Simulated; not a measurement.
# Na3Nb2O: from a guess to a relaxed structure, part 2 of 4

The task: take a trial cell of Na3Nb2O to zero force and stress.

DFT PBE, scalar-relativistic, plane waves, PAW.

## 3. A loose first relaxation

File input.yaml:

```yaml
crystal:
  lattice:
    - [2.42637053, -5.21656032, 0.0]
    - [2.42637053, 5.21656032, 0.0]
    - [0.0, 0.0, 3.80808854]
  atoms:
    - { symbol: Na, position: [0.5, 0.5, 0.0] }
    - { symbol: Na, position: [0.85689999, 0.14310001, 0.5] }
    - { symbol: Na, position: [0.14310001, 0.85689999, 0.5] }
    - { symbol: Nb, position: [0.6595, 0.3405, 0.5] }
    - { symbol: Nb, position: [0.3405, 0.6595, 0.5] }
    - { symbol: O, position: [0.0, 0.0, 0.0] }
basis:
  ecutwfc: 420
kpoints:
  mp_grid: { grid: [4, 4, 4] }
hamiltonian:
  xc: pbe
scf:
  occupations: { method: gaussian, width: 0.1 }
  lower_state_search: "off"
output:
  forces: true
  stress: true
  eigenvalues: true
relax:
  adjacent_minimum: "off"
  f_tol: 0.04
  max_steps: 70
  cell: { stress_tol: 0.4 }
```

Run with:

```sh
$ dft run input.yaml --threads 1 --pin off --max-ram 2560MiB --backend cpu --events-out ev --progress --plain --runs-dir out
```

What it wrote:

```text
Warning: RAYON_NUM_THREADS=1 ignored (pool sized by the plan → 1); use --threads N
Engine: dft, x86_64-unknown-linux-gnu
Pseudopotentials: kind: paw
Pseudopotential: Na, paw, valence charge 9, recommended cutoff 420 eV (normal), Na.paw
Pseudopotential: Nb, paw, valence charge 13, recommended cutoff 420 eV (normal), Nb.paw
Pseudopotential: O, paw, valence charge 6, recommended cutoff 420 eV (normal), O.paw
Functional definition: PBE
  parameter kappa = 0.804
  parameter beta = 0.06672455060314922
  exchange = pbe_x(kappa = kappa, mu = beta*pi^2/3)
  correlation = pbe_c(beta = beta)
Crystal: 6 atoms, lattice volume = 96.400 Å³
Basis set: ecut = 420 eV, 1889 PW (Γ), exchange–correlation on 80×80×54 points (8 copies of the dense FFT grid, shifted against one another)
Bands: 36, of which v1, the nominal top of the filled ones, is band 30 counted from 1 (29 counted from 0)
Symmetry: 8 space group operations
Space group: Cmmm (ITA 65), of the structure as read, at distance tolerance 4.6e-5 Å
k-points: 21 of 64
Non-local potential: Na, projectors of the file, l = 0: 3, l = 1: 2, l = 2: 1
Non-local potential: Nb, projectors of the file, l = 0: 3, l = 1: 2, l = 2: 2, l = 3: 1
Non-local potential: O, projectors of the file, l = 0: 2, l = 1: 2, l = 2: 1
PAW form: soft (Blöchl's): semilocal exchange-correlation on the pseudo side does not see the compensation charge
PAW one-centre angular grid: Na, 110 points (default); XC on 64 Gauss nodes
PAW one-centre angular grid: Nb, 590 points (default); XC on 64 Gauss nodes
PAW one-centre angular grid: O, 110 points (default); XC on 64 Gauss nodes
Initial density: superposition of atomic densities (neutral atoms: chi_scale 0, normalization atom), corrected by the library's trained network
Initial wavefunctions: pseudopotential atomic-orbital guess
Functional: x = pbe(κ = 0.804, μ = 0.2195149727645171), c = pbe(β = 0.06672455060314922)
SCF iter   1: F=—  HF=-14114.918792 eV  |F-HF|=—  |Δ(HF+E_count)|=         —  Δρ=1.41e-2  dr2=1.07e-1  ethr=1.77e-3  ⟨swp⟩=5.8  Hψ=2924  notcnv=0
preconditioner: auto → Kerker (q_TF=auto, 2.514 Å⁻¹)  [metal: Δε(μ)=0.019 eV  Ē_g=4.422 eV  σ=0.100 eV  W_gap=0.11  n_scr=26 (ndim 8)  ℏωp=16.5 eV  f_vac=0.000  D(μ)=6.41/eV (n_scr^D=62)]
SCF iter   2: F=—  HF=-14114.903173 eV  |F-HF|=—  |Δ(HF+E_count)|=   1.56e-2  Δρ=7.12e-3  dr2=3.33e-2  ethr=1.81e-4  ⟨swp⟩=1.0  Hψ=924  notcnv=0
SCF iter   3: F=—  HF=-14114.899869 eV  |F-HF|=—  |Δ(HF+E_count)|=   3.30e-3  Δρ=1.43e-3  dr2=3.81e-3  ethr=5.65e-5  ⟨swp⟩=2.3  Hψ=1187  notcnv=0
SCF iter   4: F=—  HF=-14114.899262 eV  |F-HF|=—  |Δ(HF+E_count)|=   6.07e-4  Δρ=5.15e-4  dr2=5.57e-4  ethr=6.46e-6  ⟨swp⟩=2.4  Hψ=984  notcnv=0
SCF iter   5: F=—  HF=-14114.899121 eV  |F-HF|=—  |Δ(HF+E_count)|=   1.41e-4  Δρ=2.34e-4  dr2=9.26e-5  ethr=9.43e-7  ⟨swp⟩=2.0  Hψ=1202  notcnv=0
SCF iter   6: F=—  HF=-14114.898968 eV  |F-HF|=—  |Δ(HF+E_count)|=   1.53e-4  Δρ=6.28e-5  dr2=5.67e-6  ethr=1.57e-7  ⟨swp⟩=2.1  Hψ=1109  notcnv=0
SCF iter   7: F=—  HF=-14114.898968 eV  |F-HF|=—  |Δ(HF+E_count)|=   2.99e-7  Δρ=2.00e-5  dr2=6.74e-7  ethr=9.60e-9  ⟨swp⟩=2.0  Hψ=918  notcnv=0
SCF iter   8: F=-14114.898968 eV  HF=-14114.898968 eV  |F-HF|=2.84e-8  |Δ(HF+E_count)|=   5.93e-8  Δρ=6.48e-6  dr2=7.45e-8  ethr=1.69e-10  ⟨swp⟩=7.5  Hψ=2881  notcnv=0
SCF 1 converged in 8 iterations: F = -14114.898968 eV  dr2 = 7.45e-8
relax step   1: F+E_penalty+E_count = -14114.89896767 eV  Δ(F+E_penalty+E_count) = +0.000e0 eV  max|allowed force component| = 7.298e0 eV/Å  Δτ_max = 0.0000 Å  P = +24.202 GPa  Ω = 96.400 Å³  (8 SCF iters, dr2 threshold 1.00e-7 eV, accepted)
[... from here on, the SCF cycles and remarks between the steps are left out ...]
relax step   2: F+E_penalty+E_count = -14118.12279190 eV  Δ(F+E_penalty+E_count) = -3.224e0 eV  max|allowed force component| = 4.026e0 eV/Å  Δτ_max = 0.1963 Å  P = +12.985 GPa  Ω = 102.963 Å³  energy of the carried Pulay correction = -5.638e-3 eV  (9 SCF iters, dr2 threshold 6.00e-7 eV, accepted)
relax step   3: F+E_penalty+E_count = -14120.47525269 eV  Δ(F+E_penalty+E_count) = -2.352e0 eV  max|allowed force component| = 2.084e0 eV/Å  Δτ_max = 0.1947 Å  P = +7.485 GPa  Ω = 107.323 Å³  energy of the carried Pulay correction = -9.184e-3 eV  (9 SCF iters, dr2 threshold 6.00e-7 eV, accepted)
relax step   4: F+E_penalty+E_count = -14121.80764023 eV  Δ(F+E_penalty+E_count) = -1.332e0 eV  max|allowed force component| = 7.702e-1 eV/Å  Δτ_max = 0.1120 Å  P = +5.476 GPa  Ω = 109.696 Å³  energy of the carried Pulay correction = -1.105e-2 eV  (8 SCF iters, dr2 threshold 6.00e-7 eV, accepted)
relax step   5: F+E_penalty+E_count = -14122.82450288 eV  Δ(F+E_penalty+E_count) = -1.017e0 eV  max|allowed force component| = 7.211e-1 eV/Å  Δτ_max = 0.0652 Å  P = +5.844 GPa  Ω = 108.095 Å³  energy of the carried Pulay correction = -9.796e-3 eV  (8 SCF iters, dr2 threshold 6.00e-7 eV, accepted)
relax step   6: F+E_penalty+E_count = -14123.61189455 eV  Δ(F+E_penalty+E_count) = -7.874e-1 eV  max|allowed force component| = 7.596e-1 eV/Å  Δτ_max = 0.0635 Å  P = +3.948 GPa  Ω = 109.946 Å³  energy of the carried Pulay correction = -1.124e-2 eV  (7 SCF iters, dr2 threshold 6.00e-7 eV, accepted)
relax step   7: F+E_penalty+E_count = -14124.42270465 eV  Δ(F+E_penalty+E_count) = -8.108e-1 eV  max|allowed force component| = 6.328e-1 eV/Å  Δτ_max = 0.0857 Å  P = +2.980 GPa  Ω = 110.102 Å³  energy of the carried Pulay correction = -1.137e-2 eV  (8 SCF iters, dr2 threshold 6.00e-7 eV, accepted)
relax step   8: F+E_penalty+E_count = -14124.96568594 eV  Δ(F+E_penalty+E_count) = -5.430e-1 eV  max|allowed force component| = 1.037e-1 eV/Å  Δτ_max = 0.0840 Å  P = +1.530 GPa  Ω = 110.069 Å³  energy of the carried Pulay correction = -1.134e-2 eV  (8 SCF iters, dr2 threshold 6.00e-7 eV, accepted)
relax step   9: F+E_penalty+E_count = -14125.26548506 eV  Δ(F+E_penalty+E_count) = -2.998e-1 eV  max|allowed force component| = 5.204e-1 eV/Å  Δτ_max = 0.0302 Å  P = +1.188 GPa  Ω = 106.724 Å³  energy of the carried Pulay correction = -8.705e-3 eV  (8 SCF iters, dr2 threshold 6.00e-7 eV, accepted)
relax step  10: F+E_penalty+E_count = -14125.26628810 eV  Δ(F+E_penalty+E_count) = -8.030e-4 eV  max|allowed force component| = 5.124e-1 eV/Å  Δτ_max = 0.0663 Å  P = +0.655 GPa  Ω = 103.311 Å³  energy of the carried Pulay correction = -5.927e-3 eV  (8 SCF iters, dr2 threshold 6.00e-7 eV, rejected (line search))
relax step  11: F+E_penalty+E_count = -14125.31342238 eV  Δ(F+E_penalty+E_count) = -4.794e-2 eV  max|allowed force component| = 1.527e-1 eV/Å  Δτ_max = 0.0283 Å  P = -0.151 GPa  Ω = 106.284 Å³  energy of the carried Pulay correction = -8.352e-3 eV  (9 SCF iters, accepted)
relax step  12: F+E_penalty+E_count = -14125.31636893 eV  Δ(F+E_penalty+E_count) = -2.947e-3 eV  max|allowed force component| = 5.890e-2 eV/Å  Δτ_max = 0.0087 Å  P = -0.921 GPa  Ω = 106.441 Å³  energy of the carried Pulay correction = -8.478e-3 eV  (6 SCF iters, dr2 threshold 6.00e-7 eV, accepted)
relax step  13: F+E_penalty+E_count = -14125.32138517 eV  Δ(F+E_penalty+E_count) = -5.016e-3 eV  max|allowed force component| = 1.674e-2 eV/Å  Δτ_max = 0.0039 Å  P = -0.011 GPa  Ω = 105.333 Å³  energy of the carried Pulay correction = -7.584e-3 eV  (6 SCF iters, dr2 threshold 6.00e-7 eV, accepted)
relax step  14: F+E_penalty+E_count = -14126.33715439 eV  Δ(F+E_penalty+E_count) = -1.016e0 eV  max|allowed force component| = 7.723e-2 eV/Å  Δτ_max = 0.0000 Å  P = +8.262 GPa  Ω = 105.333 Å³  stress off target by 2.20e1 GPa  SCF on the basis re-selected at this cell (its energy is not comparable with the rows above)  (10 SCF iters)
relax step  15: F+E_penalty+E_count = -14126.78836615 eV  Δ(F+E_penalty+E_count) = -4.512e-1 eV  max|allowed force component| = 2.041e-1 eV/Å  Δτ_max = 0.0118 Å  P = +6.375 GPa  Ω = 107.903 Å³  energy of the carried Pulay correction = -2.109e-3 eV  (6 SCF iters, dr2 threshold 6.00e-7 eV, accepted)
relax step  16: F+E_penalty+E_count = -14127.13715689 eV  Δ(F+E_penalty+E_count) = -3.488e-1 eV  max|allowed force component| = 2.132e-1 eV/Å  Δτ_max = 0.0171 Å  P = +4.698 GPa  Ω = 110.873 Å³  energy of the carried Pulay correction = -5.201e-3 eV  (7 SCF iters, dr2 threshold 6.00e-7 eV, accepted)
relax step  17: F+E_penalty+E_count = -14127.40728143 eV  Δ(F+E_penalty+E_count) = -2.701e-1 eV  max|allowed force component| = 1.123e-1 eV/Å  Δτ_max = 0.0141 Å  P = +3.292 GPa  Ω = 113.348 Å³  energy of the carried Pulay correction = -8.292e-3 eV  (8 SCF iters, dr2 threshold 6.00e-7 eV, accepted)
relax step  18: F+E_penalty+E_count = -14127.60703652 eV  Δ(F+E_penalty+E_count) = -1.998e-1 eV  max|allowed force component| = 1.249e-1 eV/Å  Δτ_max = 0.0147 Å  P = +2.366 GPa  Ω = 115.157 Å³  energy of the carried Pulay correction = -1.086e-2 eV  (8 SCF iters, dr2 threshold 6.00e-7 eV, accepted)
relax step  19: F+E_penalty+E_count = -14127.72884416 eV  Δ(F+E_penalty+E_count) = -1.218e-1 eV  max|allowed force component| = 6.974e-2 eV/Å  Δτ_max = 0.0115 Å  P = +1.423 GPa  Ω = 116.997 Å³  energy of the carried Pulay correction = -1.385e-2 eV  (8 SCF iters, dr2 threshold 6.00e-7 eV, accepted)
relax step  20: F+E_penalty+E_count = -14127.76853529 eV  Δ(F+E_penalty+E_count) = -3.969e-2 eV  max|allowed force component| = 1.396e-1 eV/Å  Δτ_max = 0.0116 Å  P = +0.173 GPa  Ω = 118.845 Å³  energy of the carried Pulay correction = -1.707e-2 eV  (8 SCF iters, dr2 threshold 6.00e-7 eV, accepted)
relax step  21: F+E_penalty+E_count = -14127.77546871 eV  Δ(F+E_penalty+E_count) = -6.933e-3 eV  max|allowed force component| = 1.826e-1 eV/Å  Δτ_max = 0.0111 Å  P = -0.016 GPa  Ω = 119.398 Å³  energy of the carried Pulay correction = -1.799e-2 eV  (8 SCF iters, dr2 threshold 6.00e-7 eV, accepted)
relax step  22: F+E_penalty+E_count = -14127.57452247 eV  Δ(F+E_penalty+E_count) = +2.009e-1 eV  max|allowed force component| = 3.305e-1 eV/Å  Δτ_max = 0.1537 Å  P = +1.050 GPa  Ω = 123.840 Å³  energy of the carried Pulay correction = -2.515e-2 eV  (16 SCF iters, dr2 threshold 6.00e-7 eV, rejected (line search))
relax step  23: F+E_penalty+E_count = -14127.62854975 eV  Δ(F+E_penalty+E_count) = +1.469e-1 eV  max|allowed force component| = 1.130e-1 eV/Å  Δτ_max = 0.0948 Å  P = +0.465 GPa  Ω = 122.709 Å³  energy of the carried Pulay correction = -2.333e-2 eV  (13 SCF iters, rejected (line search))
relax step  24: F+E_penalty+E_count = -14127.69693213 eV  Δ(F+E_penalty+E_count) = +7.854e-2 eV  max|allowed force component| = 6.179e-1 eV/Å  Δτ_max = 0.0465 Å  P = +0.001 GPa  Ω = 121.036 Å³  energy of the carried Pulay correction = -2.064e-2 eV  (11 SCF iters, rejected (line search))
relax step  25: F+E_penalty+E_count = -14127.77741075 eV  Δ(F+E_penalty+E_count) = -1.942e-3 eV  max|allowed force component| = 9.207e-2 eV/Å  Δτ_max = 0.0105 Å  P = -0.019 GPa  Ω = 119.687 Å³  energy of the carried Pulay correction = -1.845e-2 eV  (10 SCF iters, accepted)
relax step  26: F+E_penalty+E_count = -14127.77814613 eV  Δ(F+E_penalty+E_count) = -7.354e-4 eV  max|allowed force component| = 2.791e-2 eV/Å  Δτ_max = 0.0037 Å  P = -0.001 GPa  Ω = 119.539 Å³  energy of the carried Pulay correction = -1.821e-2 eV  (6 SCF iters, dr2 threshold 5.30e-7 eV, accepted)
relax step  27: F+E_penalty+E_count = -14127.91439899 eV  Δ(F+E_penalty+E_count) = -1.363e-1 eV  max|allowed force component| = 3.286e-2 eV/Å  Δτ_max = 0.0000 Å  P = +1.150 GPa  Ω = 119.539 Å³  stress off target by 3.18e0 GPa  SCF on the basis re-selected at this cell (its energy is not comparable with the rows above)  (9 SCF iters)
relax step  28: F+E_penalty+E_count = -14127.94454719 eV  Δ(F+E_penalty+E_count) = -3.015e-2 eV  max|allowed force component| = 1.522e-1 eV/Å  Δτ_max = 0.0204 Å  P = +0.285 GPa  Ω = 122.590 Å³  energy of the carried Pulay correction = -2.288e-3 eV  (9 SCF iters, dr2 threshold 6.00e-7 eV, accepted)
relax step  29: F+E_penalty+E_count = -14127.95621181 eV  Δ(F+E_penalty+E_count) = -1.166e-2 eV  max|allowed force component| = 1.660e-1 eV/Å  Δτ_max = 0.0034 Å  P = +0.253 GPa  Ω = 123.267 Å³  energy of the carried Pulay correction = -2.875e-3 eV  (8 SCF iters, dr2 threshold 6.00e-7 eV, accepted)
relax step  30: F+E_penalty+E_count = -14127.96367805 eV  Δ(F+E_penalty+E_count) = -7.466e-3 eV  max|allowed force component| = 6.736e-2 eV/Å  Δτ_max = 0.0198 Å  P = -0.324 GPa  Ω = 124.575 Å³  energy of the carried Pulay correction = -4.067e-3 eV  (9 SCF iters, dr2 threshold 6.00e-7 eV, accepted)
relax step  31: F+E_penalty+E_count = -14127.96564463 eV  Δ(F+E_penalty+E_count) = -1.967e-3 eV  max|allowed force component| = 5.464e-3 eV/Å  Δτ_max = 0.0064 Å  P = +0.005 GPa  Ω = 124.044 Å³  energy of the carried Pulay correction = -3.581e-3 eV  (5 SCF iters, dr2 threshold 6.00e-7 eV, accepted)
relax step  32: F+E_penalty+E_count = -14127.97074522 eV  Δ(F+E_penalty+E_count) = -5.101e-3 eV  max|allowed force component| = 5.804e-3 eV/Å  Δτ_max = 0.0000 Å  P = +0.027 GPa  Ω = 124.044 Å³  stress off target by 7.73e-2 GPa  SCF on the basis re-selected at this cell (its energy is not comparable with the rows above)  (6 SCF iters)
basis re-selected at this cell: Δ(F+E_penalty+E_count) = -5.101e-3 eV, ΔP = +0.022 GPa vs the last step (what re-selecting the basis moved, of the pressure what is left beyond the Pulay correction that the steps carried, after the strain that the cell walked since its last selection, with what the two solves' SCF thresholds leave and, on support functions, any second-order correction that the steps lacked; it is no measure of the basis error at this ecutwfc). The dense FFT grid was sized anew with the basis: this SCF ran on 72×72×20 points, the steps before it on 64×64×20, so part of this shift can come from that change (see relax.cell in the input reference). This SCF's stress stands 7.73e-2 GPa from its target on what of the cell is left free (relax.cell.stress_tol is 4.00e-1 GPa) and its largest allowed force component is 5.80e-3 eV/Å (relax.f_tol is 4.00e-2 eV/Å): within both
SCF converged after 6 iterations
Free energy (F): -14127.970745 eV
Harris-Foulkes:  -14127.970745 eV  (|F-HF|=1.00e-10)
Internal energy: -14127.942415 eV  (E = F + TS)
E sigma→0 (E₀):  -14127.956580 eV
Entropy (-TS):   -0.028330 eV (-4.722 meV/atom)
Fermi energy:    6.883383 eV
--- Per-component energies (eV) ---
  E_band       = -963.869395
  E_kinetic    = 1324.757855
  E_local      = -6523.986830  (includes V_loc(G=0)·N_el)
  E_nonlocal   = 639.457419
  E_hartree    = 2316.857311
  E_xc         = -539.351197
  E_vxc        = -667.022532  (∫ρ·V_xc dr)
  E_paw        = -7094.933192  (= ΣΔE_a)
  E_vpaw       = -370.792625  (= ΣTr[D̂ρ^β])
  E_aug_tail   = 0.002270  (compensation charges beyond the density's cutoff)
  E_ewald      = -4250.746051
  E_smearing   = -0.028330  (= −TS)
  E_closure    = -0.000000  (closes the sum)
  Σ components = -14127.970745   (vs F -14127.970745, Δ=0.00e0)
--- Forces (eV/Å), atoms counted from 1 ---
  atom   1  Na     0.00000000     0.00000000     0.00000000
  atom   2  Na     0.00000000     0.00435501     0.00000000
  atom   3  Na     0.00000000    -0.00435501     0.00000000
  atom   4  Nb     0.00000000     0.00580360     0.00000000
  atom   5  Nb     0.00000000    -0.00580360     0.00000000
  atom   6  O      0.00000000     0.00000000     0.00000000
  max |Σ_I F_I| component: 1.42e-29 eV/Å
--- Stress (GPa, compression-positive) ---
        0.033090       0.000000       0.000000
        0.000000       0.077260       0.000000
        0.000000       0.000000      -0.029199
  P = ⅓ Tr σ = 0.0271 GPa (0.271 kbar)
--- Band table (eV; the first three rows and the last of 21) ---
  k-point 0: bands = ["-47.8657", "-47.4001", "-45.1218", "-44.1544", "-44.1532", "-24.9921", "-23.7598", "-23.7506", "-23.4312", "-23.1071", "-22.5639", "-17.0890", "-17.0569", "-16.9054", "-16.1544", "-16.1536", "-16.0755", "-16.0082", "-15.9816", "-15.9780", "-9.0601", "2.7378", "4.3564", "4.6454", "4.9860", "5.8818", "5.9920", "6.2482", "6.3588", "6.8685", "6.9892", "7.7925", "8.1777", "8.4306", "9.7522", "10.0423"]
[... 3 lines left out ...]
--- Relaxed structure (29 steps of the walk, 25 accepted, 3 SCFs on fresh bases) ---
  F+E_penalty+E_count = -14127.97074522 eV   max|allowed force component| = 5.804e-3 eV/Å   (the final SCF, on the basis selected at the relaxed cell)
  cell:  # Å, volume = 124.0438 Å³
    - [2.3224678838163966, -9.294741830982199, 0.0]
    - [2.3224678838163966, 9.294741830982199, 0.0]
    - [0.0, 0.0, 2.87314759957158]
  atoms:
    - { symbol: Na, position: [0.5, 0.5, 0.0] }
    - { symbol: Na, position: [0.9070358580374667, 0.09296414196253316, 0.5] }
    - { symbol: Na, position: [0.09296414196253316, 0.9070358580374667, 0.5] }
    - { symbol: Nb, position: [0.7267097616054431, 0.2732902383945569, 0.5] }
    - { symbol: Nb, position: [0.2732902383945569, 0.7267097616054431, 0.5] }
    - { symbol: O, position: [-1.1777516090815892e-19, 1.1777516090815978e-19, 0.0] }
```

Wall time 2.7 min (1 thread of Intel Xeon Platinum 8259CL at 2.50GHz (Skylake/Cascade Lake), shared host); peak memory 0.55 GiB.

Relaxation path:

```
step  energy from step 1 (eV/cell)  largest force component (eV/Å)  pressure (GPa)  volume (Å³)
   1                        0.0000                          7.2979           24.20        96.40
   2                       -3.2238                          4.0265           12.99       102.96
   3                       -5.5763                          2.0842            7.49       107.32
   4                       -6.9087                          0.7702            5.48       109.70
   5                       -7.9255                          0.7211            5.84       108.10
   6                       -8.7129                          0.7596            3.95       109.95
   7                       -9.5237                          0.6328            2.98       110.10
   8                      -10.0667                          0.1037            1.53       110.07
   9                      -10.3665                          0.5204            1.19       106.72
  10                      -10.3673                          0.5124            0.66       103.31
  11                      -10.4145                          0.1527           -0.15       106.28
  12                      -10.4174                          0.0589           -0.92       106.44
  13                      -10.4224                          0.0167           -0.01       105.33
  14                      -11.4382                          0.0772            8.26       105.33
  15                      -11.8894                          0.2041            6.38       107.90
  16                      -12.2382                          0.2132            4.70       110.87
  17                      -12.5083                          0.1123            3.29       113.35
  18                      -12.7081                          0.1249            2.37       115.16
  19                      -12.8299                          0.0697            1.42       117.00
  20                      -12.8696                          0.1396            0.17       118.85
  21                      -12.8765                          0.1826           -0.02       119.40
  22                      -12.6756                          0.3305            1.05       123.84
  23                      -12.7296                          0.1130            0.47       122.71
  24                      -12.7980                          0.6179            0.00       121.04
  25                      -12.8784                          0.0921           -0.02       119.69
  26                      -12.8792                          0.0279            0.00       119.54
  27                      -13.0154                          0.0329            1.15       119.54
  28                      -13.0456                          0.1522            0.29       122.59
  29                      -13.0572                          0.1660            0.25       123.27
  30                      -13.0647                          0.0674           -0.32       124.57
  31                      -13.0667                          0.0055            0.00       124.04
  32                      -13.0718                          0.0058            0.03       124.04
```

Step 1 is the start. Steps 14, 27, 32 each repeat the geometry before them on a plane-wave basis chosen anew, so the energy can jump there without any move. Steps 10, 22, 23, 24 were tried and not accepted.

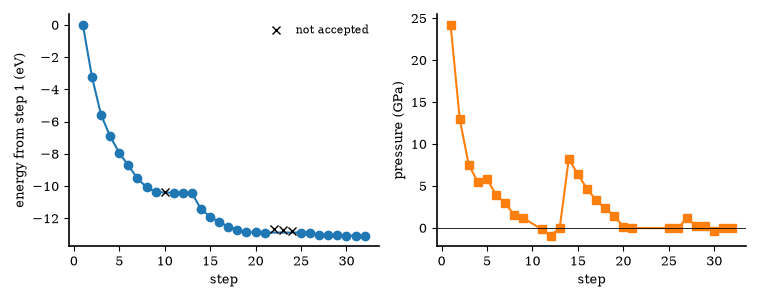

Energy and pressure along the relaxation.

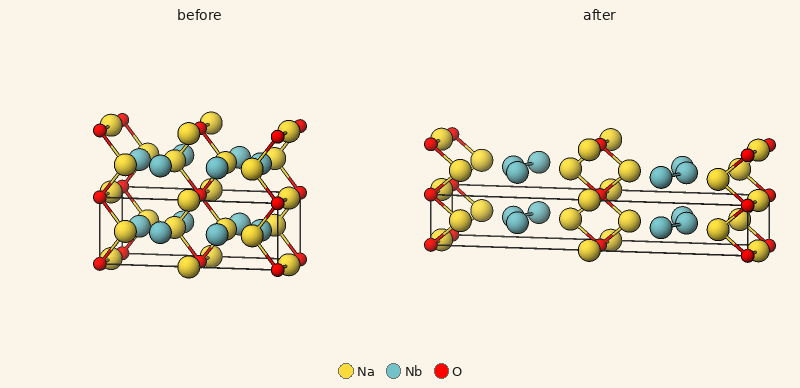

The structure before (left) and after (right) the relaxation, drawn at the same scale.

Lengths and angles in the start's conventional setting:

|  | before | after | change |
| --- | --- | --- | --- |
| a (Å) | 4.853 | 4.645 | -4.3 % |
| b (Å) | 10.433 | 18.589 | +78.2 % |
| c (Å) | 3.808 | 2.873 | -24.6 % |
| volume (Å³/atom) | 16.07 | 20.67 | +28.7 % |
| shortest distance (Å) | 2.059 | 2.247 | +9.1 % |
| space group (0.01 Å) | Cmmm | Cmmm | same |

Forces and stress were held to the start's 8 operations: a distortion of lower symmetry was not tested.

[end of part 2 of 4]
